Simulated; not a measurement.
## Geometry relaxation of SrTiO3 (part 1 of 3)

System: SrTiO3 (P1, 10 atoms in the cell).
Method: DFT, PBEsol, plane waves, PAW, no spin polarisation.

The structure was built on a prototype by a generator; it need not be a known phase. Figures and captions count atoms from 1; the log counts them from 0 in places.

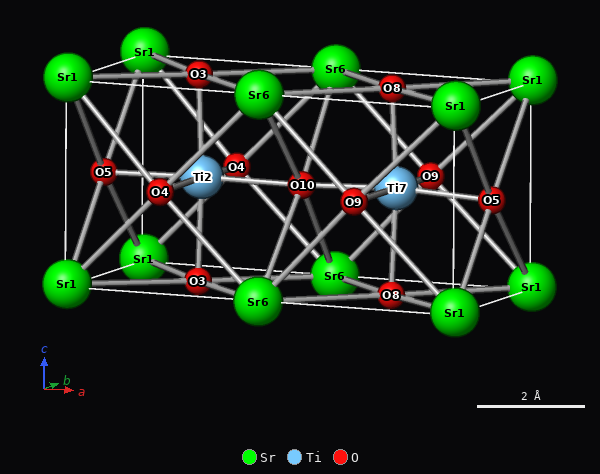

*The input geometry (ball-and-stick view of the cell of the calculation, seen slightly off an axis; atoms are numbered from 1 in the order of the input). An atom can appear more than once, as a periodic image.*

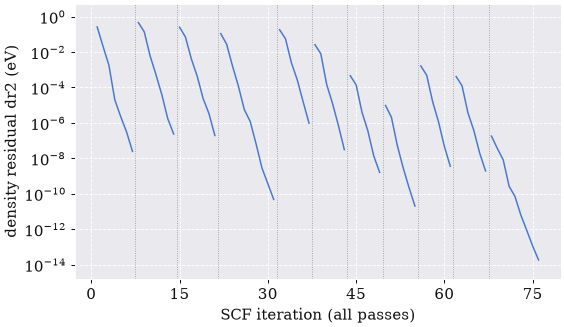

*Convergence of the self-consistent field: density residual dr2 against the SCF iteration. The dotted lines part the SCF passes of the relaxation: geometry steps, rejected trials and re-solves on a re-selected basis.*

The 11 passes take 6 to 10 iterations each, 76 in all.

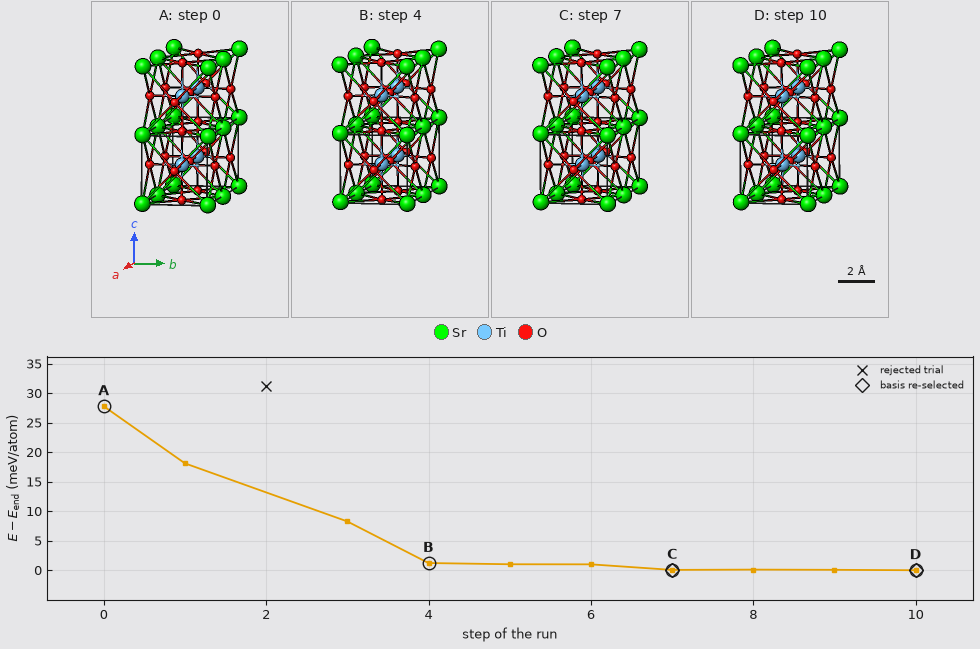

*Frames of the relaxation (ball-and-stick view of the cell of the calculation, repeated 1 × 1 × 2, seen slightly off an axis) above the curves, on which the letters mark them (the first geometry is step 0 here and step 1 in the log).*

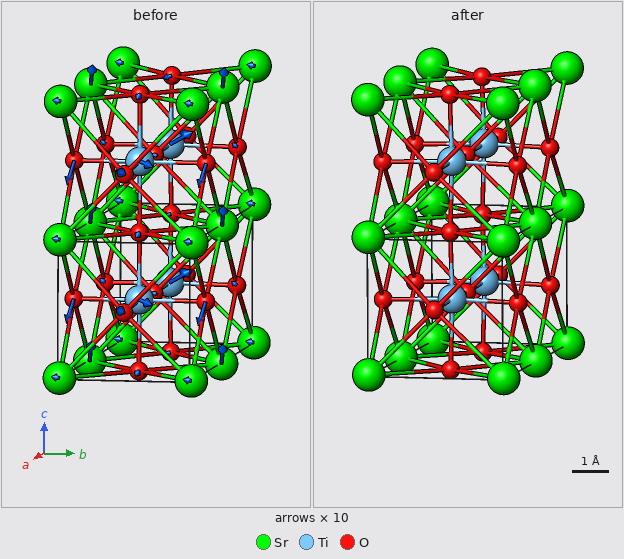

*Before (left) and after (right) the relaxation, at one scale (ball-and-stick view of the cell of the calculation, repeated 1 × 1 × 2, seen slightly off an axis). The blue arrows give the displacements (without the part carried along by the change of the cell), magnified 10 times.*

The largest move relative to the cell is that of O10, 0.12 Å. Largest moves by element: O 0.12 Å, Sr 0.09 Å, Ti 0.08 Å. The drawn cell changes as follows: a 7.824 → 7.799 Å (−0.3 %), b 3.815 → 3.897 Å (+2.1 %), c 3.914 → 3.899 Å (−0.4 %), α 89.3° → 89.9°, β 91.1° → 89.9°, γ 89.1° → 89.9°; the volume changes by +1.4 %. Distances before and after: Ti2–O10 2.013 → 1.879 Å, Ti2–O4 1.892 → 2.020 Å, Ti7–O10 1.900 → 2.026 Å, Sr6–O9 2.770 → 2.661 Å. Among the angles that change: Ti2–O10–Sr6 88.1° → 94.5°, Sr6–O10–Ti7 90.4° → 85.5°, Ti2–O3–Sr6 86.5° → 91.0°. The space group (tolerance 0.01 Å) goes from P1 (No. 1) to R3m (No. 160). After 8 geometry steps the energy has fallen by 27.7 meV per atom. Largest force component: 2.5 eV/Å at the start, 0.0014 eV/Å at the end. Pressure: 2.40 GPa at the start and 0.01 GPa at the end. The line search rejected the trial step at point 2 (counted from 0) and went back. 1 further SCF at an unchanged geometry re-selected the plane-wave basis for the new cell. The energy change given includes the shifts at the re-selections in mid-walk, which come without any move. A last SCF at the same geometry on a re-selected plane-wave basis shifts the energy by −0.1 meV per atom. (Atoms are counted from 1 in the order of the input.)

These pictures come from the run below.

Input file
```yaml
crystal:
  lattice:
    - [7.8236373037, 0.0633385175, -0.0734994738]
    - [0.0316692587, 3.8143022656, 0.0248264262]
    - [-0.0367497369, 0.0248264262, 3.9142308719]
  atoms:
    - { symbol: Sr, position: [0.001752746, 0.0149994425, 0.0111481702] }
    - { symbol: Ti, position: [0.2526892368, 0.493339774, 0.5046171903] }
    - { symbol: O, position: [0.2434565913, 0.4994458946, -0.0008210851] }
    - { symbol: O, position: [0.2436210692, -0.0017393758, 0.4916080765] }
    - { symbol: O, position: [-0.0005546778, 0.5002030034, 0.4934832946] }
    - { symbol: Sr, position: [0.4965342933, 0.0046871684, -0.0036976665] }
    - { symbol: Ti, position: [0.75276047, 0.5005843837, 0.5186274477] }
    - { symbol: O, position: [0.7421343344, 0.4943484502, 0.0004012652] }
    - { symbol: O, position: [0.7432299521, -0.00042228, 0.5131920733] }
    - { symbol: O, position: [0.5099316923, 0.4956833489, 0.5006998529] }
kpoints:
  mp_grid: { grid: [2, 4, 4] }
hamiltonian:
  xc: pbesol
scf:
  occupations: { method: fermi_dirac, width: 0.05 }
relax:
  f_tol: 0.01
  cell: {}
  max_steps: 120
```

Launch command:
```bash
dft run input.yaml --threads 2 --pin off --max-ram 2211MiB --backend cpu --events-out ev --progress --plain --runs-dir out
```

What the program printed
```
Engine: dft, aarch64-unknown-linux-gnu
Pseudopotentials: kind: paw
Pseudopotential: Sr, paw, valence charge 10, recommended cutoff 420 eV (normal), Sr.paw
Pseudopotential: Ti, paw, valence charge 12, recommended cutoff 420 eV (normal), Ti.paw
Pseudopotential: O, paw, valence charge 6, recommended cutoff 420 eV (normal), O.paw
Functional definition: PBEsol
  exchange = pbesol_x
  correlation = pbesol_c
Crystal: 10 atoms, lattice volume = 116.784 Å³
Basis set: ecut = 420 eV, 2295 PW (Γ), exchange–correlation on 108×54×54 points (8 copies of the dense FFT grid, shifted against one another)
Bands: 50, of which v1, the nominal top of the filled ones, is band 40 counted from 1 (39 counted from 0)
Symmetry: 1 space group operations
Space group: P1 (ITA 1), of the structure as read, at distance tolerance 4.9e-5 Å
k-points: 20 of 32 (time reversal used)
Non-local potential: Sr, projectors of the file, l = 0: 3, l = 1: 2, l = 2: 2
Non-local potential: Ti, projectors of the file, l = 0: 3, l = 1: 2, l = 2: 3, l = 3: 1
Non-local potential: O, projectors of the file, l = 0: 2, l = 1: 2, l = 2: 1
PAW form: soft (Blöchl's): semilocal exchange-correlation on the pseudo side does not see the compensation charge
PAW frozen core: Sr, regenerated for the run's functional, and the local potential with it (the file was generated under x = pbe(κ = 0.804, μ = 0.2195149727645171), c = pbe(β = 0.06672455060314922))
PAW frozen core: Ti, regenerated for the run's functional, and the local potential with it (the file was generated under x = pbe(κ = 0.804, μ = 0.2195149727645171), c = pbe(β = 0.06672455060314922))
PAW frozen core: O, regenerated for the run's functional, and the local potential with it (the file was generated under x = pbe(κ = 0.804, μ = 0.2195149727645171), c = pbe(β = 0.06672455060314922))
PAW one-centre angular grid: Sr, 110 points (default); XC on 64 Gauss nodes
PAW one-centre angular grid: Ti, 590 points (default); XC on 64 Gauss nodes
PAW one-centre angular grid: O, 110 points (default); XC on 64 Gauss nodes
Initial density: superposition of atomic densities (neutral atoms: chi_scale 0, normalization atom), corrected by the library's trained network
Initial wavefunctions: pseudopotential atomic-orbital guess
Functional: x = pbesol(κ = 0.804, μ = 0.12345679012345678), c = pbesol(β = 0.046)
SCF iter   1: F=—  HF=-15314.249573 eV  |F-HF|=—  |Δ(HF+E_count)|=         —  Δρ=1.63e-2  dr2=2.61e-1  ethr=1.77e-3  ⟨swp⟩=8.5  Hψ=4892  notcnv=0  defer=5
preconditioner: auto → Resta (q_TF=auto, 2.562 Å⁻¹)  ε∞=5.7  [insulator: Δε(μ)=1.299 eV  Ē_g=12.265 eV  σ=0.050 eV  W_gap=1.00  n_scr=38 (ndim 8)  ℏωp=26.6 eV  f_vac=0.000  D(μ)=0.00/eV (n_scr^D=0)  ε∞_Penn≈5.7]
SCF iter   2: F=—  HF=-15314.193943 eV  |F-HF|=—  |Δ(HF+E_count)|=   5.56e-2  Δρ=3.98e-3  dr2=2.07e-2  ethr=3.26e-4  ⟨swp⟩=2.0  Hψ=1647  notcnv=0  defer=61
SCF iter   3: F=—  HF=-15314.190625 eV  |F-HF|=—  |Δ(HF+E_count)|=   3.32e-3  Δρ=1.22e-3  dr2=1.77e-3  ethr=2.58e-5  ⟨swp⟩=2.0  Hψ=1267  notcnv=0  defer=64
SCF iter   4: F=—  HF=-15314.190456 eV  |F-HF|=—  |Δ(HF+E_count)|=   1.69e-4  Δρ=1.21e-4  dr2=1.98e-5  ethr=2.21e-6  ⟨swp⟩=2.0  Hψ=1138  notcnv=0  defer=64
SCF iter   5: F=—  HF=-15314.190165 eV  |F-HF|=—  |Δ(HF+E_count)|=   2.91e-4  Δρ=3.85e-5  dr2=2.26e-6  ethr=2.47e-8  ⟨swp⟩=2.2  Hψ=1678  notcnv=0  defer=64
SCF iter   6: F=—  HF=-15314.190165 eV  |F-HF|=—  |Δ(HF+E_count)|=   2.89e-7  Δρ=1.34e-5  dr2=3.04e-7  ethr=2.82e-9  ⟨swp⟩=2.0  Hψ=1495  notcnv=0  defer=64
SCF iter   7: F=-15314.190165 eV  HF=-15314.190165 eV  |F-HF|=1.24e-8  |Δ(HF+E_count)|=   2.13e-8  Δρ=4.82e-6  dr2=2.47e-8  ethr=1.25e-10  ⟨swp⟩=5.0  Hψ=3598  notcnv=0
SCF 1 converged in 7 iterations: F = -15314.190165 eV  dr2 = 2.47e-8
  greatest PAW one-centre occupation: 0.999 electrons in one spin orbital (limit 2), on the Ti atom at site 6 (counted from 0), in its partial waves of l = 0
relax step   1: F+E_penalty+E_count = -15314.19016502 eV  Δ(F+E_penalty+E_count) = +0.000e0 eV  max|allowed force component| = 2.495e0 eV/Å  Δτ_max = 0.0000 Å  P = +2.398 GPa  Ω = 116.784 Å³  (7 SCF iters, dr2 threshold 1.00e-7 eV, accepted)
Crystal: 10 atoms, lattice volume = 117.914 Å³
Basis set: ecut = 420 eV, 2335 PW (Γ), exchange–correlation on 108×54×54 points (8 copies of the dense FFT grid, shifted against one another)
Initial density: handed on by an earlier stage of this run
Initial wavefunctions: those handed on with the density
iter 1 solved again at ethr=5.58e-4 eV; its pass at ethr=3.10e-3 eV (dr2=4.46e-1 eV) is discarded
SCF iter   1: F=—  HF=-15314.413085 eV  |F-HF|=—  |Δ(HF+E_count)|=         —  Δρ=1.45e-2  dr2=4.59e-1  ethr=5.58e-4  ⟨swp⟩=1.8  Hψ=5553  notcnv=0
preconditioner: auto → Resta (q_TF=auto, 2.557 Å⁻¹)  ε∞=5.7  [insulator: Δε(μ)=0.763 eV  Ē_g=12.279 eV  σ=0.050 eV  W_gap=1.00  n_scr=38 (ndim 8)  ℏωp=26.5 eV  f_vac=0.001  D(μ)=0.00/eV (n_scr^D=0)  ε∞_Penn≈5.7]
SCF iter   2: F=—  HF=-15314.325286 eV  |F-HF|=—  |Δ(HF+E_count)|=   8.78e-2  Δρ=7.08e-3  dr2=1.38e-1  ethr=5.58e-4  ⟨swp⟩=3.6  Hψ=1715  notcnv=0  defer=1
SCF iter   3: F=—  HF=-15314.288280 eV  |F-HF|=—  |Δ(HF+E_count)|=   3.70e-2  Δρ=1.53e-3  dr2=5.94e-3  ethr=1.73e-4  ⟨swp⟩=2.7  Hψ=1753  notcnv=0  defer=43
SCF iter   4: F=—  HF=-15314.287248 eV  |F-HF|=—  |Δ(HF+E_count)|=   1.03e-3  Δρ=6.68e-4  dr2=5.18e-4  ethr=7.42e-6  ⟨swp⟩=2.1  Hψ=1459  notcnv=0  defer=44
SCF iter   5: F=—  HF=-15314.286875 eV  |F-HF|=—  |Δ(HF+E_count)|=   3.73e-4  Δρ=1.56e-4  dr2=3.79e-5  ethr=6.48e-7  ⟨swp⟩=2.0  Hψ=1527  notcnv=0  defer=46
SCF iter   6: F=—  HF=-15314.286879 eV  |F-HF|=—  |Δ(HF+E_count)|=   3.93e-6  Δρ=4.13e-5  dr2=1.71e-6  ethr=4.73e-8  ⟨swp⟩=2.0  Hψ=1397  notcnv=0  defer=46
SCF iter   7: F=-15314.286879 eV  HF=-15314.286879 eV  |F-HF|=5.15e-8  |Δ(HF+E_count)|=   2.38e-7  Δρ=1.54e-5  dr2=2.36e-7  ethr=1.25e-9  ⟨swp⟩=5.0  Hψ=3669  notcnv=0
SCF 2 converged in 7 iterations: F = -15314.286879 eV  dr2 = 2.36e-7
  greatest PAW one-centre occupation: 0.999 electrons in one spin orbital (limit 2), on the Ti atom at site 1 (counted from 0), in its partial waves of l = 0
relax step   2: F+E_penalty+E_count = -15314.28687934 eV  Δ(F+E_penalty+E_count) = -9.671e-2 eV  max|allowed force component| = 1.295e0 eV/Å  Δτ_max = 0.1964 Å  P = +0.583 GPa  Ω = 117.914 Å³  energy of the carried Pulay correction = -4.547e-3 eV  (7 SCF iters, dr2 threshold 1.00e-6 eV, accepted)
Crystal: 10 atoms, lattice volume = 119.027 Å³
Basis set: ecut = 420 eV, 2349 PW (Γ), exchange–correlation on 108×54×54 points (8 copies of the dense FFT grid, shifted against one another)
iter 1 solved again at ethr=3.13e-4 eV; its pass at ethr=3.10e-3 eV (dr2=2.51e-1 eV) is discarded
SCF iter   1: F=—  HF=-15314.217491 eV  |F-HF|=—  |Δ(HF+E_count)|=         —  Δρ=1.41e-2  dr2=2.51e-1  ethr=3.13e-4  ⟨swp⟩=1.8  Hψ=5389  notcnv=0
preconditioner: auto → Resta (q_TF=auto, 2.553 Å⁻¹)  ε∞=5.7  [insulator: Δε(μ)=1.623 eV  Ē_g=12.219 eV  σ=0.050 eV  W_gap=1.00  n_scr=38 (ndim 8)  ℏωp=26.4 eV  f_vac=0.000  D(μ)=0.00/eV (n_scr^D=0)  ε∞_Penn≈5.7]
SCF iter   2: F=—  HF=-15314.173055 eV  |F-HF|=—  |Δ(HF+E_count)|=   4.44e-2  Δρ=6.72e-3  dr2=7.07e-2  ethr=3.13e-4  ⟨swp⟩=3.0  Hψ=1233  notcnv=0
SCF iter   3: F=—  HF=-15314.156511 eV  |F-HF|=—  |Δ(HF+E_count)|=   1.65e-2  Δρ=1.44e-3  dr2=4.09e-3  ethr=8.84e-5  ⟨swp⟩=3.1  Hψ=1721  notcnv=0
SCF iter   4: F=—  HF=-15314.155710 eV  |F-HF|=—  |Δ(HF+E_count)|=   8.01e-4  Δρ=4.88e-4  dr2=4.30e-4  ethr=5.11e-6  ⟨swp⟩=2.3  Hψ=1488  notcnv=0
SCF iter   5: F=—  HF=-15314.155752 eV  |F-HF|=—  |Δ(HF+E_count)|=   4.23e-5  Δρ=1.23e-4  dr2=2.40e-5  ethr=5.37e-7  ⟨swp⟩=2.1  Hψ=1538  notcnv=0
SCF iter   6: F=—  HF=-15314.155752 eV  |F-HF|=—  |Δ(HF+E_count)|=   2.16e-8  Δρ=6.20e-5  dr2=3.31e-6  ethr=3.00e-8  ⟨swp⟩=2.0  Hψ=1548  notcnv=0
SCF iter   7: F=-15314.155752 eV  HF=-15314.155752 eV  |F-HF|=8.37e-9  |Δ(HF+E_count)|=   4.25e-7  Δρ=1.28e-5  dr2=1.94e-7  ethr=1.25e-9  ⟨swp⟩=5.0  Hψ=3663  notcnv=0
SCF 3 converged in 7 iterations: F = -15314.155752 eV  dr2 = 1.94e-7
relax step   3: F+E_penalty+E_count = -15314.15575183 eV  Δ(F+E_penalty+E_count) = +1.311e-1 eV  max|allowed force component| = 2.934e0 eV/Å  Δτ_max = 0.1166 Å  P = -0.434 GPa  Ω = 119.027 Å³  energy of the carried Pulay correction = -8.981e-3 eV  (7 SCF iters, dr2 threshold 1.00e-6 eV, rejected (line search))
Crystal: 10 atoms, lattice volume = 118.107 Å³
Basis set: ecut = 420 eV, 2333 PW (Γ), exchange–correlation on 108×54×54 points (8 copies of the dense FFT grid, shifted against one another)
iter 1 solved again at ethr=1.33e-4 eV; its pass at ethr=3.10e-3 eV (dr2=1.06e-1 eV) is discarded
```

Time and hardware: the PBEsol relaxation behind this (10 atoms in its input) took 55 s of wall time on 2 threads of Arm Neoverse V2, with a peak memory of 0.41 GiB. The host was shared, and the program was a development build.
